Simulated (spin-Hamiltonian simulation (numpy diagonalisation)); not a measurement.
# Magnetometry of isolated spins: V³⁺

Computed from a spin Hamiltonian for V³⁺ in a powder, as isolated centres without exchange between them. Spin S = 1; g = 1.9038, 1.9164 and 1.9405 along x, y and z; D = −4180 MHz. χ is taken as moment over field at 1 T.

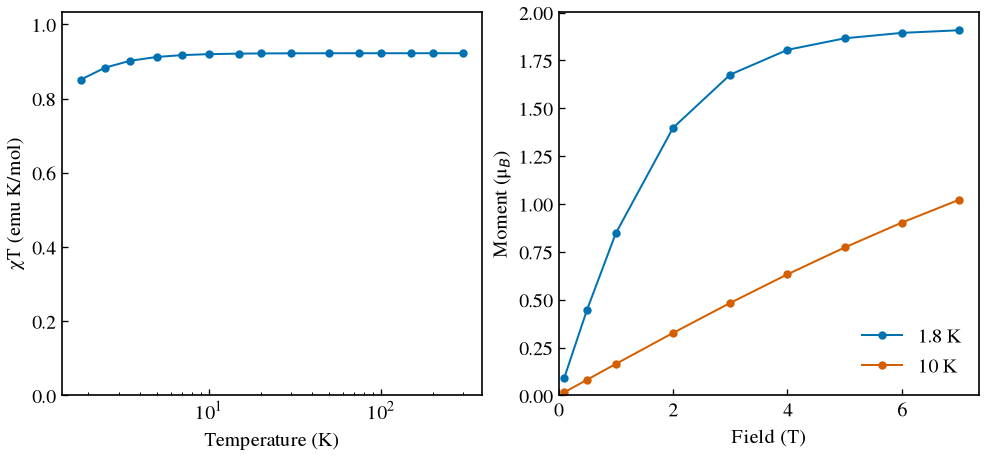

At 300 K χT is 0.922 emu K/mol, an effective moment of 2.72 μ_B. Free spins with S = 1 and these g values give the same: N_A μ_B² g² S(S + 1)/3k_B = 0.922. On cooling to 1.8 K it falls by 7.7 %. The field of 1 T used here begins to saturate the spins at such temperatures, which accounts for it. At 1.8 K and 7 T the moment is 1.91 μ_B, close to the saturation value g S = 1.92 μ_B.
